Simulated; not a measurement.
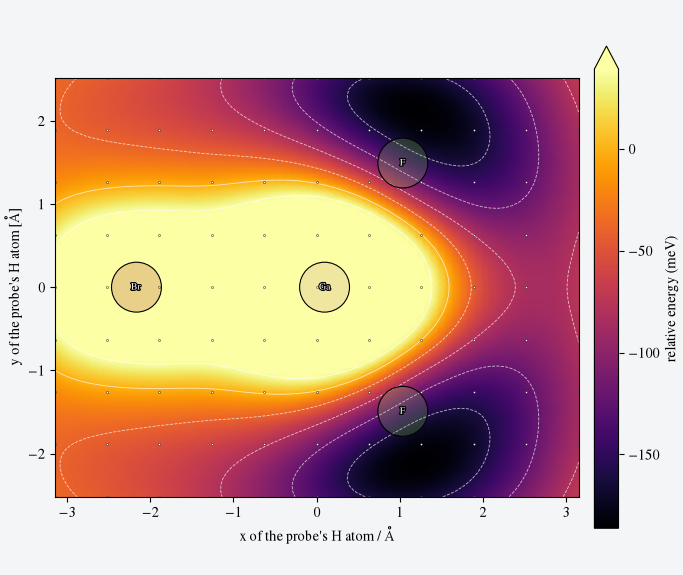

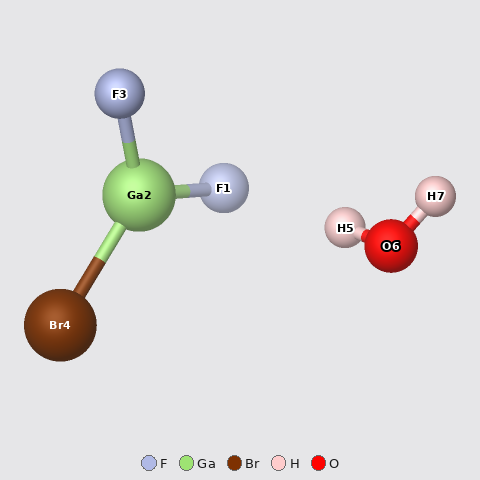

Energy landscape of BrF₂Ga (SMILES [F][Ga]([F])[Br]) with the probe H2O. The probe is moved over a plane parallel to the molecule's main plane, 2.10 Å above it. The first coordinate is: x of the probe's H atom; the second: y of the probe's H atom. Nothing is relaxed (molecule and probe rigid, the probe upright with H nearest the plane). The grid has 11 × 9 points; 55 points were computed and 44 follow by symmetry. All energies are given in meV relative to molecule and probe far apart, each relaxed in its own basis (no counterpoise correction). These are results of RKS PBE-D4/def2-SVPD, not measurements.

The picture shows a smooth colour map with a few white contour lines, dots at the grid points, labelled circles for the molecule's atoms, projected on the plane, one colour for all values above the top of the scale. Between grid points the surface is interpolated. The second picture is the structure at the lowest point.

> What does the map say about the system?

The lowest grid point is at x of the probe's H atom = 1.26 Å, y of the probe's H atom = −1.89 Å, −182 meV from molecule and probe far apart, each relaxed in its own basis (no counterpoise correction); the map holds 2 wells of about this depth. The bottom of the well lies between grid points, at about x of the probe's H atom = 1.27 Å, y of the probe's H atom = −2.07 Å, about 4.5 meV lower on the interpolated surface. No other kind of well shows on this grid. The highest grid point, x of the probe's H atom = 0.00 Å, y of the probe's H atom = 0.00 Å, lies 441 meV above the lowest. On the interpolated surface the easiest way out of the lowest well to a well of about the same depth near x of the probe's H atom = 1.26 Å, y of the probe's H atom = 1.89 Å passes a barrier of about 101 meV, counted from the interpolated bottom of the well. Fitted over the points near the minimum, the curvatures are about 0.071 and 0.22 eV/Å² along the soft and the stiff direction.

Grid values (meV):

```tsv
y of the probe's H atom ↓, x of the probe's H atom →	−3.15	−2.52	−1.89	−1.26	−0.63	0.00	0.63	1.26	1.89	2.52	3.15
2.52	−36	−46	−58	−76	−101	−134	−161	−166	−144	−107	−70
1.89	−38	−44	−51	−61	−78	−111	−155	−182	−170	−129	−84
1.26	−18	−7	−5	−5	4	−3	−55	−120	−146	−126	−87
0.63	29	73	84	82	121	167	117	1	−81	−99	−80
0.00	58	123	137	127	183	260	212	68	−44	−84	−75
−0.63	29	73	84	82	121	167	117	1	−81	−99	−80
−1.26	−18	−7	−5	−5	4	−3	−55	−120	−146	−126	−87
−1.89	−38	−44	−51	−61	−78	−111	−155	−182	−170	−129	−84
−2.52	−36	−46	−58	−76	−101	−134	−161	−166	−144	−107	−70
```

The input of one point:

```yaml
crystal:
  periodic: [false, false, false]
  atoms:
    - { symbol: F, position_ang: [1.035827, -1.492962, -1.5e-05] }
    - { symbol: Ga, position_ang: [0.094856, 4.0e-06, 4.3e-05] }
    - { symbol: F, position_ang: [1.035871, 1.492939, -1.5e-05] }
    - { symbol: Br, position_ang: [-2.166554, 1.9e-05, -1.3e-05] }
    - { symbol: H, position_ang: [1.26, 1.89, 2.1] }
    - { symbol: O, position_ang: [1.26, 1.89, 3.072107] }
    - { symbol: H, position_ang: [2.20142, 1.89, 3.31445] }
basis:
  gaussian: { orbitals: def2-SVPD }
hamiltonian:
  xc: pbe
  dispersion: d4
output:
  forces: true
```

Each point was launched as `dft run input.yaml --threads 1 --pin off --max-ram 2560MiB --backend cpu --events-out ev --progress --plain --runs-dir out`. The whole map (55 points run) took 5.4 min on 1 thread of Intel(R) Xeon(R) Platinum 8488C (Sapphire Rapids) (shared host).
